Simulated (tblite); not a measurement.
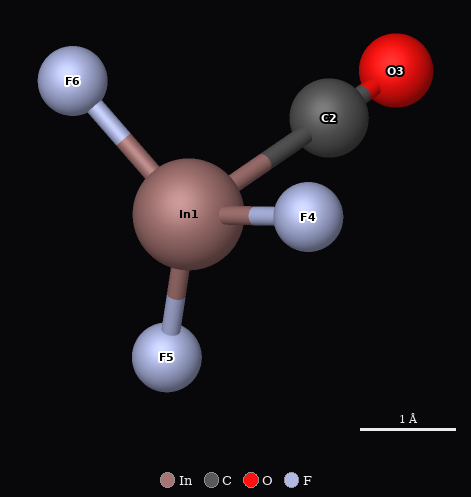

Fig. 1: The structure as given in the input (ball-and-stick view, seen at a tilt; atoms are numbered from 1 in the order of the input). Sticks mark near contacts. Bond lengths as drawn: C–In 2.34 Å, C–O 1.11 Å and F–In 1.86 Å.

# CF$_{3}$InO: frequency calculation

The run: frequency calculation of CF$_{3}$InO (In(CO)F3). Method and program: GFN1-xTB, R-SCC (tblite 0.8.0).

The geometry was optimised with GFN1-xTB.

## Input (calc.py)
```python
# GFN1-xTB harmonic vibrations
import json
import numpy as np
from tblite.interface import Calculator
from tblite.interface import symbols_to_numbers
from ase.data import atomic_masses

symbols = list(map(str, np.loadtxt("geom.xyz", skiprows=2, usecols=0, dtype=str, ndmin=1)))
numbers = np.array(symbols_to_numbers(symbols))
positions = np.loadtxt("geom.xyz", skiprows=2, usecols=(1, 2, 3), ndmin=2) / 0.5291772

calc = Calculator("GFN1-xTB", numbers, positions, charge=0, uhf=0)
calc.set("verbosity", 0)
calc.set("accuracy", 0.01)
sp = calc.singlepoint()
h = 0.0005  # bohr
n = positions.size
H, D = np.zeros((n, n)), np.zeros((n, 3))
for a in range(n):
    g, d = [], []
    for sign in (1, -1):
        x = positions.ravel().copy()
        x[a] += sign * h
        calc.update(x.reshape(-1, 3))
        y = calc.singlepoint()
        g.append(y.get('gradient').ravel())
        d.append(y.get('dipole'))
    H[a], D[a] = (g[0] - g[1]) / (2 * h), (d[0] - d[1]) / (2 * h)
mass = np.repeat(atomic_masses[numbers], 3)
H = (H + H.T) / 2 / np.sqrt(np.outer(mass, mass))
# project out translations and rotations
com = positions - atomic_masses[numbers] @ positions / atomic_masses[numbers].sum()
T = [np.tile(v, len(numbers)) for v in np.eye(3)] + [np.cross(com, v).ravel() for v in np.eye(3)]
U, sv, _ = np.linalg.svd((np.array(T) * np.sqrt(mass)).T)
Q = U[:, (sv > 1e-3 * sv.max()).sum():]
w, V = np.linalg.eigh(Q.T @ H @ Q)
freq = np.sign(w) * np.sqrt(np.abs(w)) * 5140.487
inten = (((Q @ V).T / np.sqrt(mass)) @ D) ** 2
inten = inten.sum(axis=1) * 974.88
print(f"E = {sp.get('energy'):.8f} Eh, max gradient {np.abs(sp.get('gradient')).max():.2e} Eh/bohr")
print("mode   frequency/cm^-1   IR/(km/mol)")
for i, (v, s) in enumerate(zip(freq, inten), 1):
    print(f"{i:4d} {v:14.2f} {s:14.3f}")
zpe = freq[freq > 0].sum() / 2 / 219474.63
print(f"imaginary modes: {(freq < -10).sum()}, zero-point energy {zpe:.6f} Eh = {zpe * 2625.4996:.4f} kJ/mol")
out = {k: np.asarray(sp.get(k)).tolist() for k in ("energy", "gradient", "charges", "dipole", "orbital-energies", "orbital-occupations")}
out.update(symbols=symbols, positions=(positions * 0.529177210903).tolist(), frequencies=freq.tolist(), intensities=inten.tolist(), zpe=zpe)
json.dump(out, open("results.json", "w"))
```

## File geom.xyz
```
6
start geometry
In     0.018079     0.081717    -0.911199
C     -0.033751    -0.118222     1.418313
O     -0.046799    -0.232305     2.525045
F      1.880689     0.113712    -0.963288
F     -0.933714     1.683706    -0.903062
F     -0.884505    -1.528617    -1.165799
```

Machine: 1 thread of Intel Xeon @ 2.50GHz (Skylake/Cascade Lake), 189 GiB of memory available, shared host.

Launch command:
```bash
python calc.py
```

## What the program printed
```
E = -23.75085580 Eh, max gradient 2.96e-05 Eh/bohr
mode   frequency/cm^-1   IR/(km/mol)
   1          25.00          1.171
   2          25.39          1.195
   3          90.93         65.487
   4         101.57         23.682
   5         101.63         23.666
   6         150.74          0.207
   7         151.03          0.220
   8         238.17         22.130
   9         436.28          7.695
  10         513.35        100.741
  11         513.57        100.914
  12        2305.79        146.141
imaginary modes: 0, zero-point energy 0.010601 Eh = 27.8338 kJ/mol
```

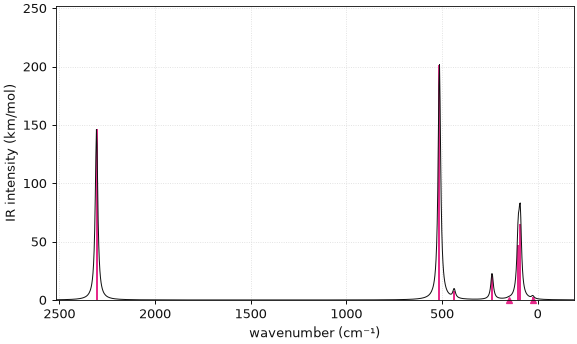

Fig. 2: Harmonic infrared spectrum, unscaled: sticks (degenerate modes added up, dark ones marked on the axis) with a Lorentzian envelope of 16 cm⁻¹ full width, scaled to the tallest stick. 12 modes from 25 to 2306 cm⁻¹, none imaginary. The strongest line is at 513 cm⁻¹ (202 km/mol). All modes, in cm⁻¹ (km/mol): 25 (1.2), 25 (1.2), 91 (65), 102 (24), 102 (24), 151 (0.2), 151 (0.2), 238 (22), 436 (7.7), 513 (101), 514 (101), 2306 (146).

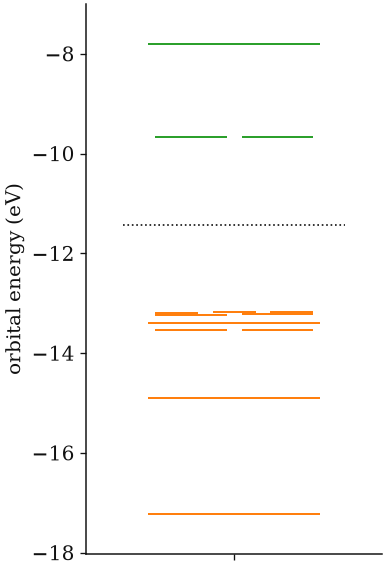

Fig. 3: Orbital energies near the frontier; the dotted line parts filled from empty levels, and levels within 0.02 eV of each other stand side by side. Highest filled −13.18 eV, lowest empty −9.67 eV, 3.51 eV apart.

## Summary

```tsv
quantity	value
outcome	converged
total energy	−23.750856 hartree
basis functions	29
largest force	0.002 eV/Å
HOMO	−13.18 eV
LUMO	−9.67 eV
zero-point energy	0.010601 hartree
dipole moment	2.88 D
wavenumbers, lowest and highest	25 and 2306 cm⁻¹
wall time	0.52 s
peak memory	0.068 GiB
```

## Notes

Settings noted for this run: displacement. These settings are looser than, or depart from, a standard set-up, so the numbers are not reference values for this system.
